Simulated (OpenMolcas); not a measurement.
# doublet AlClO+: levels of theory compared

We compute a comparison of 6 runs (UHF/STO-3G, U-r2SCAN/STO-3G, UPBE/STO-3G, UPBE0/STO-3G, USVWN5/STO-3G, ROMP2/STO-3G) of doublet AlClO+. 

Program for the calculation: OpenMolcas 26.06.

3 further runs of the same task are left out: 1 for a known fault of the program, 1 that didn't finish, 1 set aside as unsound or not needed.

### 1 The system as given

AlClO+: 3 atoms, total charge +1, spin state doublet. As SMILES of the parent species, `[O]=[Al][Cl]`. Geometry: a GFN2-xTB relaxation, a rough one for these elements and not checked as a minimum. That shape belongs to the parent species and isn't relaxed for this state.

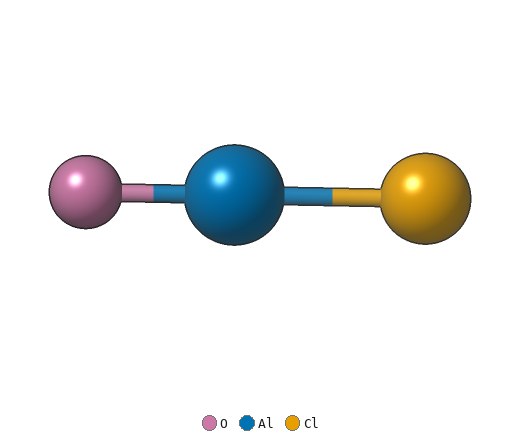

The structure, seen from a chosen angle (oxygen pink, aluminium blue, chlorine amber).

### 2 The energy at UHF/STO-3G (run 1)

Contents of test.inp:

```
&gateway
baslib = $CurrDir
coord
3
angstrom
O        0.107470       1.694260       0.245960
Al       0.009340       0.147220       0.021380
Cl      -0.116820      -1.841490      -0.267330
basis = STO-3G
group = NoSym
&seward
&scf
uhf
charge = 1
spin = 2
thresholds = 1e-10 1e-07 1e-07 1e-05
prorbitals = 1 1
```

The basis set STO-3G is read from a file made from the Basis Set Exchange's data (not shown).

On the command line:

```
$ export MOLCAS_MEM=1860
$ pymolcas test.inp > test.log
```

What it wrote:

```text
--- Start Module: gateway ---
[...]
--- Stop Module: gateway /rc=_RC_ALL_IS_WELL_ ---
--- Start Module: seward ---
[...]
      Basis functions           23
--- Stop Module: seward /rc=_RC_ALL_IS_WELL_ ---
--- Start Module: scf ---
[...]
       Convergence after  25 Iterations
[...]
::    Total SCF energy                               -767.2894236308
[...]
      Total spin, S                                     0.5041851130
[...]
      Total electronic charge=   37.000000
      Total            charge=    1.000000
[...]
      Dipole Moment (debye):
      Origin of the operator (angstrom)=   -0.0271   -0.4275   -0.0621
                   X=  2.2268E-01               Y=  3.5097E+00               Z=  5.0954E-01           Total=  3.5534E+00
      Center of Charge (angstrom)
[...]
--- Stop Module: scf /rc=_RC_ALL_IS_WELL_ ---
[...]
```

It took 2.1 s on 1 thread of Intel Xeon Platinum 8488C (Sapphire Rapids), shared host; peak memory 0.37 GiB.

### 3 The energy at U-r2SCAN/STO-3G (run 2)

Contents of test.inp:

```
* AlClO Kohn-Sham DFT

&GATEWAY
  BasLib=$CurrDir
  Coord
  3
  angstrom
  O        0.107470       1.694260       0.245960
  Al       0.009340       0.147220       0.021380
  Cl      -0.116820      -1.841490      -0.267330
  Basis=STO-3G
  Group=NoSym

&SEWARD
  GridInput
  Grid=UltraFine
  End of Grid

&SCF
  UHF
  Charge=1
  Spin=2
  KSDFT=2
  1.0 MGGA_X_R2SCAN
  1.0 MGGA_C_R2SCAN
  Thresholds=1e-10 1e-07 1e-07 1e-05
  PrOrbitals=1 1
```

The basis set STO-3G is read from a file made from the Basis Set Exchange's data (not shown).

On the command line:

```
$ export MOLCAS_MEM=1860
$ pymolcas test.inp > test.log
```

What it wrote:

```text
--- Start Module: gateway ---
[...]
--- Stop Module: gateway /rc=_RC_ALL_IS_WELL_ ---
--- Start Module: seward ---
[...]
      Basis functions           23
--- Stop Module: seward /rc=_RC_ALL_IS_WELL_ ---
--- Start Module: scf ---
[...]
       Convergence after  64 Iterations
[...]
::    Total KS-DFT energy                            -768.5906646383
[...]
      Total spin, S                                     0.5027823242
[...]
      Total electronic charge=   37.000000
      Total            charge=    1.000000
[...]
      Dipole Moment (debye):
      Origin of the operator (angstrom)=   -0.0271   -0.4275   -0.0621
                   X=  2.1332E-01               Y=  3.3623E+00               Z=  4.8814E-01           Total=  3.4042E+00
      Center of Charge (angstrom)
[...]
--- Stop Module: scf /rc=_RC_ALL_IS_WELL_ ---
[...]
```

Run time: 20 s. Hardware: 1 thread of Intel Xeon Platinum 8488C (Sapphire Rapids), shared host; peak memory 0.37 GiB.

Runs 3 to 5 aren't shown in full; the table further down has their settings and results.

### 4 The energy at ROMP2/STO-3G (run 6)

Contents of test.inp:

```
* AlClO ROMP2
&GATEWAY
BasLib
$CurrDir
Coord
3
angstrom
O        0.107470       1.694260       0.245960
Al       0.009340       0.147220       0.021380
Cl      -0.116820      -1.841490      -0.267330
Basis
STO-3G
Group
NoSym
&SEWARD
&SCF
UHF
Charge
1
Spin
2
Thresholds
1e-10 1e-07 1e-07 1e-05
PrOrbitals
1 1
&RASSCF
FileOrb
$Project.UnaOrb
Spin
2
Nactel
1 0 0
Inactive
18
Ras2
1
OutOrbitals
Canonical
OrbListing
Nothing
&CASPT2
IPEA
0.0
Frozen
11
```

The basis set STO-3G is read from a file made from the Basis Set Exchange's data (not shown).

On the command line:

```
$ export MOLCAS_MEM=1860
$ pymolcas test.inp > test.log
```

What it wrote:

```text
--- Start Module: gateway ---
[...]
--- Stop Module: gateway /rc=_RC_ALL_IS_WELL_ ---
[...]
      Basis functions           23
[...]
       Convergence after  25 Iterations
[...]
::    Total SCF energy                               -767.2894236308
[...]
      Total spin, S                                     0.5041851130
[...]
--- Start Module: rasscf ---
[...]
      Number of active orbitals                  1
[...]
      Spin quantum number                      0.5
[...]
      Active orbitals                            1
[...]
      Number of CSFs                             1
[...]
      Number of root(s) required                 1
[...]
      Convergence after  6 iterations
[...]
      printout of CI-coefficients larger than  0.05 for root  1
      energy=    -767.288254
      conf/sym  1     Coeff  Weight
             1  u   1.00000 1.00000
      Natural orbitals and occupation numbers for root  1
      sym 1:   1.000000
      ************************************************************************************************************************
      *                                                    Final results                                                     *
[...]
::    RASSCF root number  1 Total energy:   -767.28825410
[...]
      Total electronic charge=   37.000000
      Total            charge=    1.000000
[...]
      Dipole Moment (debye):
      Origin of the operator (angstrom)=   -0.0271   -0.4275   -0.0621
                   X=  2.2145E-01               Y=  3.4903E+00               Z=  5.0674E-01           Total=  3.5339E+00
      Center of Charge (angstrom)
[...]
--- Stop Module: rasscf /rc=_RC_ALL_IS_WELL_ ---
--- Start Module: caspt2 ---
[...]
 ###    WARNING: User changed nr of frozen orbitals.                         ###
 ###############################################################################
[...]
      E2 (Variational):          -0.0517898662
      Total energy:            -767.3400439645
[...]
      Reference weight:           0.96759
[...]
::    CASPT2 Root  1     Total energy:   -767.34004396
[...]
--- Stop Module: caspt2 /rc=_RC_ALL_IS_WELL_ ---
[...]
```

Wall time 2.9 s (1 thread of Intel Xeon Platinum 8488C (Sapphire Rapids), shared host); peak memory 0.37 GiB.

### 5 All runs side by side

```tsv
run	level	integration grid	frozen core orbitals	energy (Eh)	HOMO energy (eV)	LUMO energy (eV)	⟨S²⟩	wall time
1	UHF/STO-3G	–	–	-767.289424	-17.52	-2.84	0.758	2.1 s
2	U-r2SCAN/STO-3G	UltraFine	–	-768.590665	-12.46	-10.83	0.756	20 s
3	UPBE/STO-3G	UltraFine	–	-768.216723	-12.08	-11.60	0.754	6.9 s
4	UPBE0/STO-3G	UltraFine	–	-768.332869	-13.79	-9.59	0.754	6.3 s
5	USVWN5/STO-3G	UltraFine	–	-765.495636	-12.10	-12.04	0.756	5.1 s
6	ROMP2/STO-3G	–	11	-767.340044	–	–	–	2.9 s
```

### 6 Summary of results

```
           quantity          value
run 6: total energy  -767.34004 Eh
```

In words: Totals of different functionals can't be ranked against each other. In runs 1, 2, 3, 4, 5, 6 the basis is minimal, so the values are rough. All runs together took 43 s, the longest 20 s.
